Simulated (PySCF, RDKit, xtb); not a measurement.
# CH2BBr: a search for the lowest isomer, part 2 of 4

Given the formula CH2BBr and nothing else, which arrangement of the atoms is the most stable in the gas at 298.15 K, and what are its properties?

xtb, the unnamed code and PySCF; isolated molecules.

## (5) Refinement at B3LYP/6-31G*

3 candidates are relaxed at B3LYP/6-31G* (chosen among the lowest in one piece, with other spins of them). The first, c823:

run.py

```python
# C=BBr
from pyscf import gto, dft
from pyscf.geomopt.geometric_solver import kernel as optimise

mol = gto.M(
    atom=[
    ('C', (0.666142, -0.659364, 0.337134)),
    ('B', (0.331544, 0.495564, -0.339491)),
    ('Br', (-0.108638, 2.017814, -1.226711)),
    ('H', (0.183663, -1.612098, 0.191465)),
    ('H', (1.445540, -0.722686, 1.079083)),
],
    verbose=3,
    spin=0,
    basis='6-31g*',
    max_memory=3720,
)

myscf = dft.RKS(mol)
myscf.xc = 'b3lyp'
myscf = myscf.density_fit(auxbasis='def2-universal-jkfit')
myscf.conv_tol = 1e-09
myscf.max_cycle = 100
myscf.grids.level = 3
converged, mol_eq = optimise(myscf, maxsteps=120, convergence_set='GAU')
print('converged:', converged)
print(mol_eq.tostring())

myscf.reset(mol_eq)
mol = mol_eq
myscf.kernel()
if not myscf.converged:
    myscf = myscf.newton().run(myscf.mo_coeff, myscf.mo_occ)
e_final = myscf.e_tot
print('Final energy', e_final)
```

Started as:

```sh
$ OMP_NUM_THREADS=2 python run.py
```

Standard output:

```text
#|     Arguments passed to driver run_optimizer():      |#
convergence_set           GAU
maxiter                   120
----------------------------------------------------------
Custom engine selected.
Bonds will be generated from interatomic distances less than 1.20 times sum of covalent radii
15 internal coordinates being used (instead of 15 Cartesians)
Internal coordinate system (atoms numbered from 1):
Distance 1-2
Distance 1-4
Distance 1-5
Distance 2-3
Angle 2-1-5
Angle 4-1-5
LinearAngleX 1-2-3
LinearAngleY 1-2-3
Out-of-Plane 1-2-4-5
Translation-X 1-5
Translation-Y 1-5
Translation-Z 1-5
Rotation-A 1-5
Rotation-B 1-5
Rotation-C 1-5
> ===== Optimization Info: ====
> Job type: Energy minimization
> Maximum number of optimization cycles: 120
> Initial / maximum trust radius (Angstrom): 0.100 / 0.300
> Convergence Criteria:
> Will converge when all 5 criteria are reached:
>  |Delta-E| < 1.00e-06
>  RMS-Grad  < 3.00e-04
>  Max-Grad  < 4.50e-04
>  RMS-Disp  < 1.20e-03
>  Max-Disp  < 1.80e-03
> === End Optimization Info ===

Geometry optimization cycle 1
Cartesian coordinates (Angstrom)
 Atom        New coordinates             dX        dY        dZ
   C   0.666142  -0.659364   0.337134    0.000000  0.000000  0.000000
   B   0.331544   0.495564  -0.339491    0.000000  0.000000  0.000000
  Br  -0.108638   2.017814  -1.226711    0.000000  0.000000  0.000000
   H   0.183663  -1.612098   0.191465    0.000000  0.000000  0.000000
   H   1.445540  -0.722686   1.079083    0.000000  0.000000  0.000000

WARN: Mole.unit (angstrom) is changed to Bohr

converged SCF energy = -2637.99961651826
--------------- DFRKS_Scanner gradients ---------------
         x                y                z
0 C    -0.0007864982     0.0025123114    -0.0015079577
1 B    -0.0033639950     0.0117242652    -0.0068846993
2 Br     0.0042824063    -0.0148072512     0.0084820908
3 H     0.0064744496     0.0047909179     0.0044820573
4 H    -0.0065693944    -0.0043609087    -0.0047064655
----------------------------------------------
cycle 1: E = -2637.99961652  dE = -2638  norm(grad) = 0.0261573
Step    0 : Gradient = 1.170e-02/1.759e-02 (rms/max) Energy = -2637.9996165183
Hessian Eigenvalues: 4.50000e-02 5.00000e-02 5.00000e-02 ... 3.62441e-01 3.62584e-01 4.91529e-01

Geometry optimization cycle 2
Cartesian coordinates (Angstrom)
 Atom        New coordinates             dX        dY        dZ
   C   0.679740  -0.667060   0.352742    0.013598 -0.007696  0.015608
   B   0.335832   0.486581  -0.329223    0.004288 -0.008983  0.010268
  Br  -0.124591   2.034179  -1.239321   -0.015953  0.016365 -0.012610
   H   0.156243  -1.603153   0.163247   -0.027420  0.008945 -0.028218
   H   1.469071  -0.723873   1.101177    0.023531 -0.001187  0.022094
converged SCF energy = -2638.0006744795
--------------- DFRKS_Scanner gradients ---------------
         x                y                z
0 C     0.0001315823     0.0025584610    -0.0007075302
1 B    -0.0009590637    -0.0017661105    -0.0004100068
2 Br     0.0001026601     0.0004363695    -0.0001905653
3 H    -0.0001175227    -0.0000592965    -0.0000759671
4 H     0.0008844012    -0.0013224389     0.0012509924
----------------------------------------------
cycle 2: E = -2638.00067448  dE = -0.00105796  norm(grad) = 0.00395311
Step    1 : Displace = 2.825e-02/3.918e-02 (rms/max) Trust = 1.000e-01 (=) Grad = 1.768e-03/2.658e-03 (rms/max) E (change) = -2638.0006744795 (-1.058e-03) Quality = 0.943
Hessian Eigenvalues: 4.50002e-02 4.98900e-02 5.00000e-02 ... 3.60824e-01 3.77600e-01 4.89914e-01

Geometry optimization cycle 3
Cartesian coordinates (Angstrom)
 Atom        New coordinates             dX        dY        dZ
   C   0.675025  -0.669562   0.350250   -0.004714 -0.002503 -0.002492
   B   0.336299   0.489773  -0.326040    0.000467  0.003192  0.003183
  Br  -0.121724   2.040879  -1.231520    0.002867  0.006700  0.007801
   H   0.158689  -1.611191   0.167797    0.002445 -0.008037  0.004549
   H   1.465803  -0.715201   1.095132   -0.003268  0.008672 -0.006045
converged SCF energy = -2638.00071409959
--------------- DFRKS_Scanner gradients ---------------
         x                y                z
0 C     0.0006770401     0.0017112898     0.0000822386
1 B    -0.0002233647    -0.0006572578    -0.0000786989
2 Br    -0.0000807229     0.0003635388    -0.0003371955
3 H    -0.0000873651    -0.0007132159     0.0001509602
4 H    -0.0002477770    -0.0008477169     0.0000453276
----------------------------------------------
cycle 3: E = -2638.0007141  dE = -3.96201e-05  norm(grad) = 0.00233565
Step    2 : Displace = 8.069e-03/1.125e-02 (rms/max) Trust = 1.414e-01 (+) Grad = 1.045e-03/1.842e-03 (rms/max) E (change) = -2638.0007140996 (-3.962e-05) Quality = 1.274
Hessian Eigenvalues: 4.29475e-02 4.50023e-02 5.00000e-02 ... 3.60728e-01 4.19260e-01 4.97986e-01

Geometry optimization cycle 4
Cartesian coordinates (Angstrom)
 Atom        New coordinates             dX        dY        dZ
   C   0.671483  -0.671397   0.349186   -0.003543 -0.001835 -0.001065
   B   0.335820   0.492704  -0.320755   -0.000479  0.002932  0.005285
  Br  -0.119971   2.047576  -1.218704    0.001752  0.006698  0.012816
   H   0.158032  -1.613422   0.167580   -0.000657 -0.002231 -0.000217
   H   1.465028  -0.706831   1.091461   -0.000774  0.008370 -0.003671
converged SCF energy = -2638.00072858646
--------------- DFRKS_Scanner gradients ---------------
         x                y                z
0 C     0.0002396521     0.0002342265     0.0001321812
1 B     0.0002029923     0.0000503930     0.0000949086
2 Br    -0.0000626746    -0.0001039376    -0.0001733325
3 H    -0.0000132348    -0.0002148837     0.0000668306
4 H    -0.0003311787    -0.0000942070    -0.0002640137
----------------------------------------------
cycle 4: E = -2638.00072859  dE = -1.44869e-05  norm(grad) = 0.000682912
Step    3 : Displace = 5.748e-03/9.704e-03 (rms/max) Trust = 2.000e-01 (+) Grad = 3.054e-04/4.339e-04 (rms/max) E (change) = -2638.0007285865 (-1.449e-05) Quality = 1.000
Hessian Eigenvalues: 3.00396e-02 4.50046e-02 5.00000e-02 ... 3.62218e-01 4.19862e-01 4.97330e-01

Geometry optimization cycle 5
Cartesian coordinates (Angstrom)
 Atom        New coordinates             dX        dY        dZ
   C   0.670085  -0.671243   0.349402   -0.001397  0.000154  0.000217
   B   0.334292   0.494992  -0.317039   -0.001528  0.002288  0.003715
  Br  -0.119886   2.053564  -1.209002    0.000085  0.005987  0.009702
   H   0.157509  -1.613023   0.166623   -0.000522  0.000399 -0.000957
   H   1.465330  -0.704528   1.090674    0.000302  0.002303 -0.000787
converged SCF energy = -2638.00073026302
--------------- DFRKS_Scanner gradients ---------------
         x                y                z
0 C    -0.0000636961    -0.0002856854     0.0000197881
1 B     0.0002078600     0.0002070307     0.0000522306
2 Br    -0.0000367976    -0.0001656435    -0.0001305681
3 H     0.0000060445     0.0000137361     0.0000106023
4 H    -0.0000789749     0.0001144119    -0.0000991062
----------------------------------------------
cycle 5: E = -2638.00073026  dE = -1.67656e-06  norm(grad) = 0.000500187
Step    4 : Displace = 1.982e-03/3.121e-03 (rms/max) Trust = 2.828e-01 (+) Grad = 2.237e-04/2.980e-04 (rms/max) E (change) = -2638.0007302630 (-1.677e-06) Quality = 0.663
Hessian Eigenvalues: 9.84332e-03 4.50190e-02 5.00000e-02 ... 3.65006e-01 4.37783e-01 4.96878e-01

Geometry optimization cycle 6
Cartesian coordinates (Angstrom)
 Atom        New coordinates             dX        dY        dZ
   C   0.667460  -0.669541   0.350555   -0.002626  0.001701  0.001153
   B   0.329920   0.501389  -0.306939   -0.004372  0.006397  0.010100
  Br  -0.120801   2.069867  -1.182868   -0.000914  0.016304  0.026135
   H   0.156512  -1.610872   0.164201   -0.000998  0.002151 -0.002422
   H   1.465882  -0.701765   1.089540    0.000552  0.002763 -0.001134
converged SCF energy = -2638.00073138331
--------------- DFRKS_Scanner gradients ---------------
         x                y                z
0 C    -0.0004244899    -0.0008322116    -0.0001555167
1 B     0.0001211504     0.0002332328    -0.0000322337
2 Br     0.0000277168    -0.0001531955    -0.0000680212
3 H     0.0000250599     0.0003102507    -0.0000582166
4 H     0.0002838448     0.0003607552     0.0001622049
----------------------------------------------
cycle 6: E = -2638.00073138  dE = -1.1203e-06  norm(grad) = 0.00115465
Step    5 : Displace = 3.672e-03/5.141e-03 (rms/max) Trust = 2.828e-01 (=) Grad = 5.164e-04/9.471e-04 (rms/max) E (change) = -2638.0007313833 (-1.120e-06) Quality = 0.234
Hessian Eigenvalues: 4.38119e-03 4.50322e-02 5.00000e-02 ... 3.64084e-01 4.96416e-01 5.03639e-01

Geometry optimization cycle 7
Cartesian coordinates (Angstrom)
 Atom        New coordinates             dX        dY        dZ
   C   0.665902  -0.667218   0.352290   -0.001558  0.002324  0.001735
   B   0.326122   0.507280  -0.297588   -0.003799  0.005891  0.009352
  Br  -0.122799   2.083686  -1.160090   -0.001999  0.013819  0.022778
   H   0.155901  -1.608213   0.162020   -0.000611  0.002659 -0.002181
   H   1.466309  -0.702178   1.089307    0.000427 -0.000413 -0.000233
converged SCF energy = -2638.00073300394
--------------- DFRKS_Scanner gradients ---------------
         x                y                z
0 C    -0.0004381881    -0.0007664043    -0.0001805501
1 B    -0.0000197297     0.0001183482    -0.0001232189
2 Br     0.0000883116    -0.0000939105    -0.0000237191
3 H     0.0000242712     0.0003339183    -0.0000686549
4 H     0.0003785183     0.0003571362     0.0002453382
----------------------------------------------
cycle 7: E = -2638.000733  dE = -1.62062e-06  norm(grad) = 0.00114305
Step    6 : Displace = 1.890e-03/2.343e-03 (rms/max) Trust = 1.836e-03 (-) Grad = 5.112e-04/9.011e-04 (rms/max) E (change) = -2638.0007330039 (-1.621e-06) Quality = 0.347
Hessian Eigenvalues: 2.26970e-03 4.50667e-02 4.99849e-02 ... 3.62535e-01 4.69660e-01 4.98551e-01

Geometry optimization cycle 8
Cartesian coordinates (Angstrom)
 Atom        New coordinates             dX        dY        dZ
   C   0.663927  -0.662214   0.356569   -0.001974  0.005004  0.004278
   B   0.319563   0.519204  -0.277864   -0.006558  0.011924  0.019724
  Br  -0.129041   2.109192  -1.115501   -0.006241  0.025506  0.044589
   H   0.154609  -1.602091   0.157614   -0.001291  0.006122 -0.004406
   H   1.467017  -0.706443   1.089891    0.000708 -0.004265  0.000584
converged SCF energy = -2638.00073673836
--------------- DFRKS_Scanner gradients ---------------
         x                y                z
0 C    -0.0001522321    -0.0002311457    -0.0000837434
1 B    -0.0002494214    -0.0001794204    -0.0002398552
2 Br     0.0001627910     0.0000615284     0.0000242664
3 H     0.0000089051     0.0001718426    -0.0000311036
4 H     0.0002597431     0.0001803242     0.0001909527
----------------------------------------------
cycle 8: E = -2638.00073674  dE = -3.73442e-06  norm(grad) = 0.000658367
Step    7 : Displace = 1.934e-03/2.937e-03 (rms/max) Trust = 1.836e-03 (=) Grad = 2.944e-04/3.898e-04 (rms/max) E (change) = -2638.0007367384 (-3.734e-06) Quality = 0.391
Hessian Eigenvalues: 1.84590e-03 4.50726e-02 4.88999e-02 ... 3.64491e-01 4.35358e-01 4.97941e-01

Geometry optimization cycle 9
Cartesian coordinates (Angstrom)
 Atom        New coordinates             dX        dY        dZ
   C   0.660865  -0.654645   0.364552   -0.003062  0.007569  0.007983
   B   0.310439   0.538934  -0.242953   -0.009124  0.019730  0.034911
  Br  -0.141377   2.147923  -1.041799   -0.012337  0.038731  0.073702
   H   0.151806  -1.591523   0.149665   -0.002803  0.010568 -0.007949
   H   1.468474  -0.714792   1.091164    0.001457 -0.008349  0.001273
converged SCF energy = -2638.00074004914
--------------- DFRKS_Scanner gradients ---------------
         x                y                z
0 C     0.0001867540     0.0002938431     0.0001095898
1 B    -0.0004278476    -0.0003828130    -0.0003326418
2 Br     0.0002099366     0.0001822347     0.0000863311
3 H    -0.0000008073    -0.0000320536     0.0000043940
4 H     0.0000391240     0.0000082089     0.0000289850
----------------------------------------------
cycle 9: E = -2638.00074005  dE = -3.31078e-06  norm(grad) = 0.000813451
Step    8 : Displace = 1.382e-03/2.034e-03 (rms/max) Trust = 1.836e-03 (=) Grad = 3.638e-04/6.635e-04 (rms/max) E (change) = -2638.0007400491 (-3.311e-06) Quality = 0.423
Hessian Eigenvalues: 1.45476e-03 4.50920e-02 4.75536e-02 ... 3.65776e-01 4.35882e-01 4.97418e-01

Geometry optimization cycle 10
Cartesian coordinates (Angstrom)
 Atom        New coordinates             dX        dY        dZ
   C   0.660221  -0.651417   0.369625   -0.000644  0.003228  0.005073
   B   0.307610   0.549107  -0.222701   -0.002830  0.010173  0.020252
  Br  -0.149890   2.165196  -1.003758   -0.008513  0.017273  0.038042
   H   0.149562  -1.585261   0.144919   -0.002244  0.006263 -0.004746
   H   1.469717  -0.721759   1.092932    0.001243 -0.006967  0.001767
converged SCF energy = -2638.00074398389
--------------- DFRKS_Scanner gradients ---------------
         x                y                z
0 C     0.0002527244     0.0003767531     0.0001371542
1 B    -0.0003741496    -0.0003328434    -0.0002857592
2 Br     0.0001602163     0.0001701482     0.0000829025
3 H    -0.0000089949    -0.0000869023     0.0000155781
4 H    -0.0000476931    -0.0000377026    -0.0000303168
----------------------------------------------
cycle 10: E = -2638.00074398  dE = -3.93475e-06  norm(grad) = 0.000794379
Step    9 : Displace = 1.604e-03/1.957e-03 (rms/max) Trust = 1.836e-03 (=) Grad = 3.553e-04/5.766e-04 (rms/max) E (change) = -2638.0007439839 (-3.935e-06) Quality = 1.169
Hessian Eigenvalues: 1.27944e-03 4.12419e-02 4.51805e-02 ... 3.62665e-01 4.39904e-01 4.97059e-01

Geometry optimization cycle 11
Cartesian coordinates (Angstrom)
 Atom        New coordinates             dX        dY        dZ
   C   0.661163  -0.651892   0.370909    0.000942 -0.000475  0.001285
   B   0.309799   0.549845  -0.219800    0.002189  0.000737  0.002900
  Br  -0.152240   2.163323  -1.003496   -0.002350 -0.001873  0.000262
   H   0.148685  -1.584143   0.143847   -0.000877  0.001118 -0.001071
   H   1.470321  -0.725158   1.094225    0.000604 -0.003398  0.001294
converged SCF energy = -2638.00074717286
--------------- DFRKS_Scanner gradients ---------------
         x                y                z
0 C     0.0001407384     0.0002051021     0.0000827104
1 B    -0.0001963996    -0.0001677318    -0.0001616836
2 Br     0.0000801135     0.0001042095     0.0000292245
3 H    -0.0000020147    -0.0000493061     0.0000098549
4 H    -0.0000472560    -0.0000048108    -0.0000405448
----------------------------------------------
cycle 11: E = -2638.00074717  dE = -3.18897e-06  norm(grad) = 0.000431425
Step   10 : Displace = 2.575e-03/3.126e-03 (rms/max) Trust = 2.597e-03 (+) Grad = 1.929e-04/3.047e-04 (rms/max) E (change) = -2638.0007471729 (-3.189e-06) Quality = 1.106
Hessian Eigenvalues: 1.29253e-03 3.54928e-02 4.51877e-02 ... 3.61957e-01 4.37593e-01 4.97273e-01

Geometry optimization cycle 12
Cartesian coordinates (Angstrom)
 Atom        New coordinates             dX        dY        dZ
   C   0.662626  -0.652443   0.374702    0.001463 -0.000551  0.003793
   B   0.312121   0.552836  -0.209323    0.002322  0.002991  0.010477
  Br  -0.157020   2.165289  -0.990702   -0.004780  0.001967  0.012794
   H   0.146977  -1.581397   0.141387   -0.001708  0.002746 -0.002461
   H   1.471880  -0.732871   1.097089    0.001559 -0.007713  0.002864
converged SCF energy = -2638.00074893505
--------------- DFRKS_Scanner gradients ---------------
         x                y                z
0 C    -0.0000015479     0.0000318243    -0.0000072353
1 B     0.0000095636     0.0000266979    -0.0000109259
2 Br    -0.0000221473     0.0000038739    -0.0000239566
3 H    -0.0000049280     0.0000095458    -0.0000064018
4 H    -0.0000218940     0.0000174516    -0.0000232628
----------------------------------------------
cycle 12: E = -2638.00074894  dE = -1.76219e-06  norm(grad) = 6.74688e-05
Step   11 : Displace = 3.830e-03/4.376e-03 (rms/max) Trust = 3.672e-03 (+) Grad = 3.017e-05/3.640e-05 (rms/max) E (change) = -2638.0007489351 (-1.762e-06) Quality = 0.699
Hessian Eigenvalues: 1.29314e-03 2.74191e-02 4.51898e-02 ... 3.61985e-01 4.36961e-01 4.97272e-01

Geometry optimization cycle 13
Cartesian coordinates (Angstrom)
 Atom        New coordinates             dX        dY        dZ
   C   0.662576  -0.652154   0.378214   -0.000050  0.000289  0.003512
   B   0.311231   0.556918  -0.197406   -0.000889  0.004082  0.011917
  Br  -0.159928   2.173642  -0.968667   -0.002908  0.008352  0.022034
   H   0.146075  -1.579266   0.139472   -0.000902  0.002131 -0.001915
   H   1.473043  -0.737861   1.098614    0.001163 -0.004991  0.001525
converged SCF energy = -2638.00074935137
--------------- DFRKS_Scanner gradients ---------------
         x                y                z
0 C    -0.0000173907     0.0000235810    -0.0000112041
1 B     0.0000284464     0.0000458543     0.0000123520
2 Br    -0.0000429344    -0.0000024414    -0.0000230838
3 H    -0.0000044065     0.0000145368    -0.0000110127
4 H    -0.0000191306     0.0000141196    -0.0000238203
----------------------------------------------
cycle 13: E = -2638.00074935  dE = -4.16323e-07  norm(grad) = 8.89683e-05
Step   12 : Displace = 5.746e-04/6.442e-04 (rms/max) Trust = 3.672e-03 (=) Grad = 3.979e-05/5.536e-05 (rms/max) E (change) = -2638.0007493514 (-4.163e-07) Quality = 0.749
Hessian Eigenvalues: 1.29314e-03 2.74191e-02 4.51898e-02 ... 3.61985e-01 4.36961e-01 4.97272e-01
Converged! =D

converged: True
C           0.66257587       -0.65215414        0.37821438
B           0.31123132        0.55691807       -0.19740637
Br         -0.15992843        2.17364154       -0.96866723
H           0.14607495       -1.57926588        0.13947202
H           1.47304266       -0.73786141        1.09861426
converged SCF energy = -2638.0007493514
Final energy -2638.0007493513976
```

Wall time 46 s (2 threads of Arm Neoverse N1, shared host); peak memory 0.64 GiB.

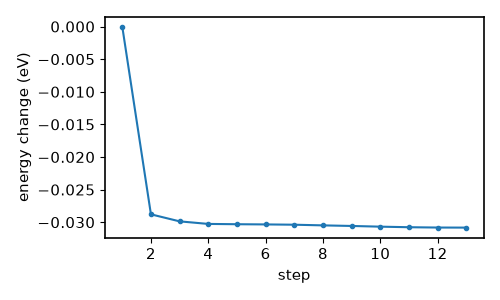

Energy along the run, all evaluated steps.

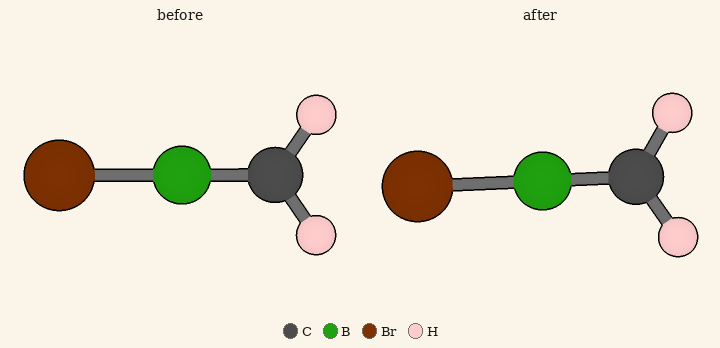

Before and after, at one scale.

After the run. Bond lengths: C1–B2 1.384 Å, B2–Br3 1.852 Å, C1–H4 1.088 Å, C1–H5 1.088 Å. Angles: C1–B2–Br3 179.9°, B2–C1–H4 122.2°, B2–C1–H5 122.2°, H4–C1–H5 115.6°.

[end of part 2 of 4]
